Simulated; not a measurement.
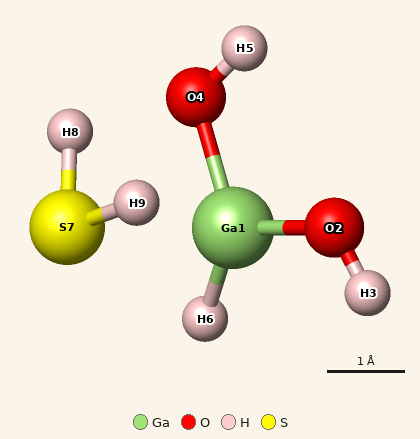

The starting structure (ball-and-stick view, seen at a tilt; atoms are numbered from 1 in the order of the input). Sticks mark near contacts.

**Nudged elastic band of GaH5SO2**

GaH5SO2, computed with RKS B3LYP/def2-SVP.

It belongs to a series of runs on one base structure; here: band between the two ends. Figures and captions count atoms from 1; the log counts them from 0 in places.

Log:
```
Engine: dft, aarch64-unknown-linux-gnu
Functional definition: B3LYP
  parameter a0 = 0.2
  parameter ax = 0.72
  parameter ac = 0.81
  exchange = (1 - a0 - ax)*slater_x + ax*b88_x + a0*exact_x
  correlation = (1 - ac)*vwn_rpa_c + ac*lyp_c
1061 factors; integrals over basis functions are off by at most 3.1e-4 eV
mean field evaluation 1: about -67368.5438 eV, gradient 7.8e1 eV
mean field evaluation 2: about -67324.0909 eV, gradient 1.6e2 eV
mean field evaluation 4: about -67378.9226 eV, gradient 8.0e0 eV
mean field evaluation 8: about -67379.0446 eV, gradient 1.8e-1 eV
mean field -67379.04469214 eV, -2476.1342212793 hartree, gradient 7.8e-5 eV, S^2 0.000000; 0 other end points of the search recorded, 0 dependent functions left out
the calculation of the forces begins
reference -67379.04494156 eV, -2476.1342304454 hartree; 34, 34 occupied and 69, 69 virtual orbitals, 1061 factors
1063 factors; integrals over basis functions are off by at most 1.0e-3 eV
mean field evaluation 16: about -67370.7153 eV, gradient 7.2e1 eV
mean field -67379.56831362 eV, -2476.1534640138 hartree, gradient 2.8e-5 eV, S^2 0.000000; 0 other end points of the search recorded, 0 dependent functions left out
[... from here on the field's lines of each further geometry are left out, up to the last ...]
NEB iter   1: max|band force component| = 3.332e1 eV/Å  barrier→ = 6.2992 eV  barrier← = 6.8228 eV  Δτ_max = 0.2000 Å  (282 SCF iters)
NEB iter   2: max|band force component| = 9.390e0 eV/Å  barrier→ = 1.6189 eV  barrier← = 2.1426 eV  Δτ_max = 0.2000 Å  (264 SCF iters)
NEB iter   3: max|band force component| = 4.752e0 eV/Å  barrier→ = 0.5943 eV  barrier← = 1.1180 eV  Δτ_max = 0.2000 Å  (263 SCF iters)
NEB iter   4: max|band force component| = 1.571e0 eV/Å  barrier→ = 0.3106 eV  barrier← = 0.8342 eV  Δτ_max = 0.1967 Å  (255 SCF iters)
NEB iter   5: max|band force component| = 7.978e-1 eV/Å  barrier→ = 0.2376 eV  barrier← = 0.7612 eV  Δτ_max = 0.2000 Å  (246 SCF iters)
NEB iter   6: max|band force component| = 6.417e-1 eV/Å  barrier→ = 0.1992 eV  barrier← = 0.7228 eV  Δτ_max = 0.1984 Å  (248 SCF iters)
NEB iter   7: max|band force component| = 4.611e-1 eV/Å  barrier→ = 0.1790 eV  barrier← = 0.7026 eV  CI = image 4  Δτ_max = 0.1975 Å  (243 SCF iters)
NEB iter   8: max|band force component| = 3.035e-1 eV/Å  barrier→ = 0.1962 eV  barrier← = 0.7199 eV  CI = image 4  Δτ_max = 0.1437 Å  (238 SCF iters)
NEB iter   9: max|band force component| = 3.019e-1 eV/Å  barrier→ = 0.1969 eV  barrier← = 0.7206 eV  CI = image 4  Δτ_max = 0.1145 Å  (238 SCF iters)
NEB iter  10: max|band force component| = 2.288e-1 eV/Å  barrier→ = 0.1960 eV  barrier← = 0.7197 eV  CI = image 4  Δτ_max = 0.1970 Å  (235 SCF iters)
NEB iter  11: max|band force component| = 2.753e-1 eV/Å  barrier→ = 0.1956 eV  barrier← = 0.7192 eV  CI = image 4  Δτ_max = 0.0899 Å  (234 SCF iters)
NEB iter  12: max|band force component| = 1.321e-1 eV/Å  barrier→ = 0.1955 eV  barrier← = 0.7191 eV  CI = image 4  Δτ_max = 0.0998 Å  (221 SCF iters)
NEB iter  13: max|band force component| = 1.654e-1 eV/Å  barrier→ = 0.1954 eV  barrier← = 0.7190 eV  CI = image 4  Δτ_max = 0.0502 Å  (227 SCF iters)
the calculation of the forces begins
reference -67379.53931250 eV, -2476.1523982423 hartree; 34, 34 occupied and 69, 69 virtual orbitals, 1063 factors
1061 factors; integrals over basis functions are off by at most 1.3e-3 eV
mean field evaluation 1024: about -67378.8493 eV, gradient 4.2e-4 eV
mean field -67378.84934562 eV, -2476.1270424271 hartree, gradient 1.2e-5 eV, S^2 0.000000; 1 other end points of the search recorded, 0 dependent functions left out
the calculation of the forces begins
reference -67378.84958972 eV, -2476.1270513977 hartree; 34, 34 occupied and 69, 69 virtual orbitals, 1061 factors
NEB iter  14: max|band force component| = 4.434e-2 eV/Å  barrier→ = 0.1953 eV  barrier← = 0.7190 eV  CI = image 4  Δτ_max = 0.0000 Å  (452 SCF iters)
```

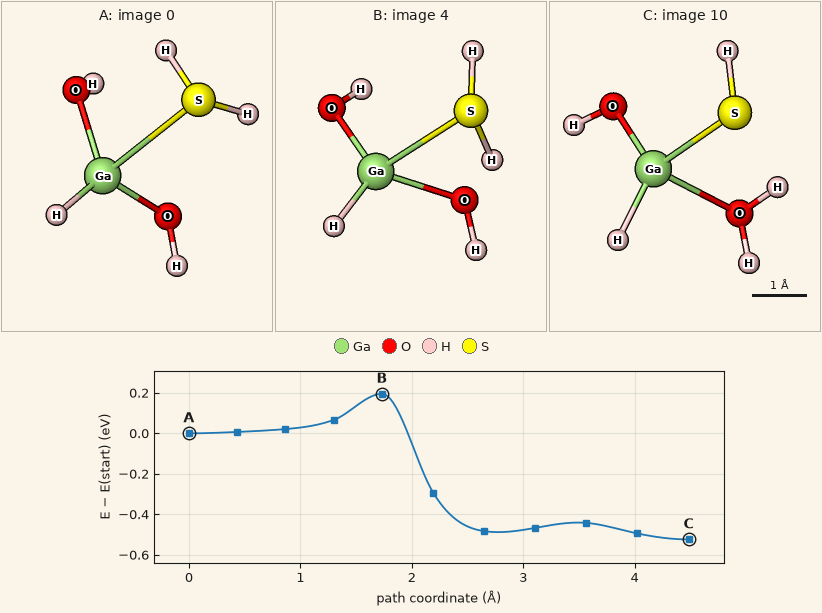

Images of the last band (counted from 0; ball-and-stick, seen at a tilt) above the energy along the path; the line is a cubic interpolation that uses the forces. The highest image is number 4, 0.195 eV above the start and 0.719 eV above the end (the climbing image); the end lies 0.524 eV below the start. The path is 4.48 Å long. The band converged in 14 iterations.

```
Total energy: -67378.84958972 eV, -2476.1270513977 hartree
Atom 0 at    -0.147537     0.252119    -0.040779 Å, force     0.005263    -0.002220    -0.003842 eV/Å
Atom 1 at    -0.160844    -0.282397     1.810381 Å, force    -0.000895     0.002495     0.003249 eV/Å
Atom 2 at    -0.908479    -0.797220     2.147640 Å, force     0.001096    -0.002544    -0.001827 eV/Å
Atom 3 at     1.448501    -0.102282    -0.780418 Å, force    -0.005944     0.001541     0.006120 eV/Å
Atom 4 at     2.134702    -0.328982    -0.139933 Å, force     0.002052    -0.001101    -0.003465 eV/Å
Atom 5 at    -1.470880     0.166485    -0.852045 Å, force    -0.000439     0.001044     0.000508 eV/Å
Atom 6 at    -0.056954     2.445334     1.275359 Å, force     0.001224    -0.004261     0.002086 eV/Å
Atom 7 at     1.295345     2.484105     1.322562 Å, force    -0.001651    -0.000921     0.000303 eV/Å
Atom 8 at    -0.160155     1.105837     2.011735 Å, force    -0.000708     0.005967    -0.003132 eV/Å
Dipole moment:    -0.093786    -0.106944     0.482063 e Å
this run last wrote the band of iteration 14 to [file]
```

The last band as extended XYZ (Å, eV, eV/Å):
```
9
Properties=species:S:1:pos:R:3:forces:R:3 image=0 energy=-67379.04469
Ga   -0.2674    0.0216    0.1327    0.0010  -0.0091   0.0098
O    -0.2318   -0.8870    1.6973   -0.0040   0.0137  -0.0243
H    -1.0944   -1.1997    1.9972    0.0002  -0.0037   0.0067
O     1.4193    0.2347   -0.5017   -0.0203  -0.0033   0.0050
H     2.0493   -0.3176   -0.0200    0.0221  -0.0057  -0.0004
H    -1.5082    0.1989   -0.7903    0.0016   0.0003  -0.0038
S     0.0225    2.5994    1.2247    0.0240  -0.0166   0.0254
H     1.2123    2.3115    0.6357   -0.0186   0.0047   0.0046
H     0.3721    1.9812    2.3788   -0.0061   0.0196  -0.0230
9
Properties=species:S:1:pos:R:3:forces:R:3 image=1 energy=-67379.03774
Ga   -0.2416    0.0236    0.0881    0.0005   0.0006   0.0005
O    -0.1905   -0.7481    1.7300   -0.0035  -0.0086  -0.0012
H    -1.0407   -1.0776    2.0469   -0.0029  -0.0067  -0.0026
O     1.4212    0.1390   -0.6091   -0.0004   0.0075   0.0058
H     2.0630   -0.3668   -0.0932   -0.0006   0.0018   0.0045
H    -1.5060    0.1588   -0.8100    0.0006   0.0012  -0.0001
S    -0.0028    2.5776    1.2395    0.0022  -0.0007   0.0002
H     1.2761    2.4232    0.8216   -0.0042  -0.0049  -0.0115
H     0.1951    1.8134    2.3407    0.0083   0.0097   0.0045
9
Properties=species:S:1:pos:R:3:forces:R:3 image=2 energy=-67379.02356
Ga   -0.2148    0.0291    0.0473   -0.0021  -0.0058   0.0001
O    -0.1568   -0.6137    1.7534   -0.0007  -0.0188  -0.0018
H    -0.9900   -0.9768    2.0790   -0.0091  -0.0127  -0.0090
O     1.4182    0.0201   -0.7093    0.0036   0.0118   0.0053
H     2.0813   -0.3992   -0.1452   -0.0030  -0.0023   0.0048
H    -1.5031    0.1462   -0.8179    0.0007   0.0008   0.0002
S    -0.0148    2.5742    1.2532   -0.0012   0.0004   0.0016
H     1.3215    2.5160    1.0487    0.0003  -0.0010  -0.0191
H     0.0321    1.6470    2.2452    0.0114   0.0277   0.0177
9
Properties=species:S:1:pos:R:3:forces:R:3 image=3 energy=-67378.97832
Ga   -0.1855    0.0847    0.0072   -0.0090  -0.0774   0.0268
O    -0.1408   -0.4475    1.7761    0.0013  -0.0854  -0.0276
H    -0.9368   -0.8783    2.1128   -0.0229  -0.0513  -0.0332
O     1.4287   -0.0605   -0.7649    0.0018   0.0293   0.0044
H     2.1108   -0.3711   -0.1554   -0.0055  -0.0153   0.0008
H    -1.4896    0.1515   -0.8366   -0.0008   0.0020  -0.0079
S    -0.0357    2.5335    1.2811    0.0013   0.0378   0.0168
H     1.3165    2.5155    1.2466    0.0095   0.0125  -0.0205
H    -0.0939    1.4151    2.0876    0.0243   0.1477   0.0405
9
Properties=species:S:1:pos:R:3:forces:R:3 image=4 energy=-67378.84935
Ga   -0.1475    0.2521   -0.0408    0.0053  -0.0022  -0.0038
O    -0.1608   -0.2824    1.8104   -0.0009   0.0025   0.0032
H    -0.9085   -0.7972    2.1476    0.0011  -0.0025  -0.0018
O     1.4485   -0.1023   -0.7804   -0.0059   0.0015   0.0061
H     2.1347   -0.3290   -0.1399    0.0021  -0.0011  -0.0035
H    -1.4709    0.1665   -0.8520   -0.0004   0.0010   0.0005
S    -0.0570    2.4453    1.2754    0.0012  -0.0043   0.0021
H     1.2953    2.4841    1.3226   -0.0017  -0.0009   0.0003
H    -0.1602    1.1058    2.0117   -0.0007   0.0060  -0.0031
9
Properties=species:S:1:pos:R:3:forces:R:3 image=5 energy=-67379.33697
Ga   -0.1062    0.4544   -0.0988    0.0926   0.4685  -0.1254
O    -0.1584   -0.2458    1.8601    0.0139   0.1251   0.1416
H    -0.9306   -0.7459    2.1678   -0.0290   0.1429   0.0920
O     1.4484   -0.1316   -0.7800   -0.0217  -0.1043  -0.0025
H     2.1497   -0.2950   -0.1378    0.0214   0.0638  -0.0077
H    -1.4489    0.1673   -0.8407    0.0282  -0.0306   0.0611
S    -0.0482    2.4944    1.1464    0.0192   0.1254  -0.3411
H     1.2940    2.4904    1.3252    0.0121   0.0236  -0.0515
H    -0.2261    0.7547    2.1123   -0.1367  -0.8144   0.2336
9
Properties=species:S:1:pos:R:3:forces:R:3 image=6 energy=-67379.52755
Ga   -0.0812    0.5354   -0.0964    0.0054   0.0198  -0.0099
O    -0.2042   -0.3036    1.9175   -0.0219  -0.0396   0.0101
H    -0.9963   -0.8043    2.1652   -0.0217  -0.0159  -0.0076
O     1.4128   -0.2261   -0.7444   -0.0168  -0.0206   0.0149
H     2.2142   -0.1042   -0.2220    0.0223   0.0511  -0.0180
H    -1.4367    0.1480   -0.7679    0.0092   0.0031   0.0178
S     0.0114    2.5700    0.9795    0.0316   0.0218  -0.0490
H     1.3449    2.5361    1.2102    0.0194   0.0219  -0.0291
H    -0.2911    0.5919    2.3129   -0.0276  -0.0416   0.0709
9
Properties=species:S:1:pos:R:3:forces:R:3 image=7 energy=-67379.51123
Ga   -0.0801    0.5901   -0.0689   -0.0175  -0.0269  -0.0031
O    -0.1803   -0.3518    1.9063   -0.0135  -0.0142   0.0370
H    -0.9895   -0.8464    2.1081   -0.0025  -0.0154  -0.0059
O     1.4395   -0.1106   -0.7332   -0.0216  -0.0556  -0.0544
H     2.1425   -0.3106   -0.1049    0.0269   0.0912   0.0362
H    -1.4322    0.1379   -0.7108   -0.0085   0.0215  -0.0055
S    -0.0251    2.6262    0.9725    0.0511  -0.0135  -0.0081
H     1.3251    2.7272    0.9679   -0.0071  -0.0006   0.0056
H    -0.2263    0.4810    2.4174   -0.0073   0.0135  -0.0017
9
Properties=species:S:1:pos:R:3:forces:R:3 image=8 energy=-67379.48667
Ga   -0.0705    0.6087   -0.0621   -0.0414  -0.0045  -0.0027
O    -0.1349   -0.3342    1.9230    0.0053  -0.0005   0.0129
H    -0.9607   -0.7961    2.1367    0.0013   0.0068  -0.0040
O     1.5551    0.1007   -0.6618    0.0209   0.0397   0.0113
H     1.9714   -0.6158   -0.1679   -0.0200  -0.0309  -0.0069
H    -1.4084    0.0677   -0.6725    0.0034  -0.0144  -0.0098
S    -0.0837    2.6584    0.9310    0.0374  -0.0260  -0.0126
H     1.2681    2.7381    0.9189   -0.0092   0.0347   0.0107
H    -0.1627    0.5155    2.4091    0.0022  -0.0048   0.0010
9
Properties=species:S:1:pos:R:3:forces:R:3 image=9 energy=-67379.53907
Ga   -0.0431    0.5982   -0.0261   -0.0058  -0.0005   0.0069
O    -0.1508   -0.3124    1.9763   -0.0043  -0.0024   0.0137
H    -0.9983   -0.7321    2.1901   -0.0170   0.0154   0.0062
O     1.6541    0.1921   -0.4835    0.0243   0.0343   0.0561
H     1.8609   -0.7502   -0.4799   -0.0218  -0.0365  -0.0859
H    -1.3340   -0.0326   -0.6551    0.0247  -0.0247  -0.0040
S    -0.1115    2.6739    0.8833    0.0056  -0.0063  -0.0119
H     1.2397    2.7667    0.8930   -0.0055   0.0185   0.0060
H    -0.1432    0.5393    2.4565   -0.0002   0.0021   0.0129
9
Properties=species:S:1:pos:R:3:forces:R:3 image=10 energy=-67379.56831
Ga    0.0036    0.5422    0.0240   -0.0098   0.0117   0.0043
O    -0.2013   -0.2796    2.0585   -0.0017  -0.0006   0.0003
H    -1.0845   -0.6338    2.2453   -0.0031  -0.0058  -0.0007
O     1.7167    0.1401   -0.3663    0.0072  -0.0006  -0.0017
H     1.8361   -0.6982   -0.8297   -0.0012   0.0001   0.0012
H    -1.2416   -0.1455   -0.6360    0.0019  -0.0027  -0.0010
S    -0.1191    2.6458    0.8658    0.0147  -0.0049  -0.0006
H     1.2281    2.7861    0.8811   -0.0109  -0.0002  -0.0036
H    -0.1643    0.5859    2.5118    0.0028   0.0030   0.0019
```

This output came from the following input.

Input file:
```yaml
crystal:
  periodic: [false, false, false]
  atoms:
    - { symbol: Ga, position_ang: [-0.26743, 0.02157, 0.132742] }
    - { symbol: O, position_ang: [-0.231781, -0.887045, 1.697287] }
    - { symbol: H, position_ang: [-1.0944, -1.199695, 1.997246] }
    - { symbol: O, position_ang: [1.419283, 0.234713, -0.501677] }
    - { symbol: H, position_ang: [2.049336, -0.317587, -0.019959] }
    - { symbol: H, position_ang: [-1.508245, 0.198908, -0.790317] }
    - { symbol: S, position_ang: [0.022508, 2.599431, 1.224667] }
    - { symbol: H, position_ang: [1.212349, 2.311523, 0.635736] }
    - { symbol: H, position_ang: [0.37208, 1.981181, 2.378776] }
basis:
  gaussian: { orbitals: def2-SVP }
hamiltonian:
  xc: b3lyp
neb:
  order_check: false
  images: 9
  f_tol: 0.05
  max_iterations: 54
  final_atoms:
    - { symbol: Ga, position_ang: [0.00356896, 0.54221924, 0.02402193] }
    - { symbol: O, position_ang: [-0.20125476, -0.27958641, 2.05852283] }
    - { symbol: H, position_ang: [-1.08450746, -0.63377367, 2.2453173] }
    - { symbol: O, position_ang: [1.71667688, 0.14005551, -0.36631904] }
    - { symbol: H, position_ang: [1.83610357, -0.6981783, -0.82973889] }
    - { symbol: H, position_ang: [-1.24155695, -0.14549705, -0.63597305] }
    - { symbol: S, position_ang: [-0.11913599, 2.64575149, 0.86582195] }
    - { symbol: H, position_ang: [1.22806875, 2.78611478, 0.88108306] }
    - { symbol: H, position_ang: [-0.164263, 0.58589341, 2.51176491] }
  initial_path:
    images:
      - { positions_ang: [[-0.26743, 0.02157, 0.132742], [-0.231781, -0.887045, 1.697287], [-1.0944, -1.199695, 1.997246], [1.419283, 0.234713, -0.501677], [2.049336, -0.317587, -0.019959], [-1.508245, 0.198908, -0.790317], [0.022508, 2.599431, 1.224667], [1.212349, 2.311523, 0.635736], [0.37208, 1.981181, 2.378776]] }
      - { positions_ang: [[-0.20319362, 0.02273369, 0.09967035], [-0.19910587, -0.72157863, 1.77825322], [-1.07354228, -1.03372967, 2.07272705], [1.4658522, 0.20575162, -0.56850322], [2.03517854, -0.42401317, -0.21811718], [-1.45831033, 0.16641759, -0.81110931], [0.03317608, 2.56558052, 1.1555508], [1.08052045, 2.33446031, 0.94761111], [0.29312483, 1.82737674, 2.29841817]] }
      - { positions_ang: [[-0.13895724, 0.02389739, 0.06659869], [-0.16643075, -0.55611226, 1.85921945], [-1.05268457, -0.86776434, 2.14820811], [1.51242141, 0.17679025, -0.63532944], [2.02102108, -0.53043934, -0.41627536], [-1.40837566, 0.13392718, -0.83190161], [0.04384416, 2.53173003, 1.0864346], [0.9486919, 2.35739763, 1.25948622], [0.21416966, 1.67357247, 2.21806033]] }
      - { positions_ang: [[-0.07472086, 0.02506108, 0.03352704], [-0.13375562, -0.3906459, 1.94018567], [-1.03182685, -0.70179902, 2.22368916], [1.55899061, 0.14782887, -0.70215566], [2.00686362, -0.63686551, -0.61443353], [-1.35844099, 0.10143677, -0.85269392], [0.05451224, 2.49787955, 1.0173184], [0.81686335, 2.38033494, 1.57136133], [0.13521449, 1.51976821, 2.1377025]] }
      - { positions_ang: [[-0.01048448, 0.02622477, 0.00045539], [-0.10108049, -0.22517953, 2.0211519], [-1.01096914, -0.53583369, 2.29917022], [1.60555981, 0.11886749, -0.76898188], [1.99270616, -0.74329168, -0.81259171], [-1.30850632, 0.06894636, -0.87348622], [0.06518032, 2.46402907, 0.9482022], [0.6850348, 2.40327225, 1.88323645], [0.05625933, 1.36596394, 2.05734467]] }
      - { positions_ang: [[0.0537519, 0.02738847, -0.03261627], [-0.06840536, -0.05971316, 2.10211812], [-0.99011142, -0.36986836, 2.37465127], [1.65212902, 0.08990612, -0.83580811], [1.97854871, -0.84971785, -1.01074989], [-1.25857165, 0.03645596, -0.89427853], [0.0758484, 2.43017859, 0.879086], [0.55320626, 2.42620957, 2.19511156], [-0.02269584, 1.21215968, 1.97698684]] }
      - { positions_ang: [[0.04371531, 0.13035462, -0.02128863], [-0.09497524, -0.10368781, 2.09339906], [-1.00899063, -0.42264942, 2.34878448], [1.66503859, 0.09993599, -0.74191029], [1.95005968, -0.81940994, -0.97454769], [-1.25516871, 6.535e-05, -0.84261743], [0.03685152, 2.47329317, 0.87643319], [0.68817875, 2.49819061, 1.93230586], [-0.05100927, 1.08690642, 2.08394245]] }
      - { positions_ang: [[0.03367872, 0.23332077, -0.00996099], [-0.12154512, -0.14766246, 2.08468001], [-1.02786984, -0.47543048, 2.32291768], [1.67794816, 0.10996587, -0.64801248], [1.92157065, -0.78910203, -0.93834549], [-1.25176577, -0.03632525, -0.79095634], [-0.00214535, 2.51640775, 0.87378038], [0.82315125, 2.57017165, 1.66950016], [-0.07932271, 0.96165317, 2.19089807]] }
      - { positions_ang: [[0.02364214, 0.33628693, 0.00136665], [-0.148115, -0.19163711, 2.07596095], [-1.04674904, -0.52821154, 2.29705089], [1.69085773, 0.11999575, -0.55411467], [1.89308162, -0.75879412, -0.90214329], [-1.24836283, -0.07271585, -0.73929524], [-0.04114223, 2.55952233, 0.87112757], [0.95812375, 2.64215269, 1.40669446], [-0.10763614, 0.83639992, 2.29785368]] }
      - { positions_ang: [[0.01360555, 0.43925308, 0.01269429], [-0.17468488, -0.23561176, 2.06724189], [-1.06562825, -0.58099261, 2.27118409], [1.7037673, 0.13002563, -0.46021685], [1.8645926, -0.72848621, -0.86594109], [-1.24495989, -0.10910645, -0.68763415], [-0.08013911, 2.60263691, 0.86847476], [1.09309625, 2.71413374, 1.14388876], [-0.13594957, 0.71114666, 2.4048093]] }
      - { positions_ang: [[0.00356896, 0.54221924, 0.02402193], [-0.20125476, -0.27958641, 2.05852283], [-1.08450746, -0.63377367, 2.2453173], [1.71667688, 0.14005551, -0.36631904], [1.83610357, -0.6981783, -0.82973889], [-1.24155695, -0.14549705, -0.63597305], [-0.11913599, 2.64575149, 0.86582195], [1.22806875, 2.78611478, 0.88108306], [-0.164263, 0.58589341, 2.51176491]] }
```

Launched with:
```bash
dft run input.yaml --threads 2 --pin off --max-ram 3072MiB --backend cpu --events-out ev --progress --plain --runs-dir out
```

Key numbers:

| quantity | value |
| --- | --- |
| outcome | converged |
| highest image above the start | 0.195 eV |
| highest image above the end | 0.719 eV |
| hardware | 2 threads of Arm Neoverse V1, 24 GiB of memory available, shared host |
| wall time | 5.7 min (CPU time 11 min) |
| peak memory | 0.25 GiB |

Remarks:

Whether the highest image is a saddle point, and of what order, was not checked.
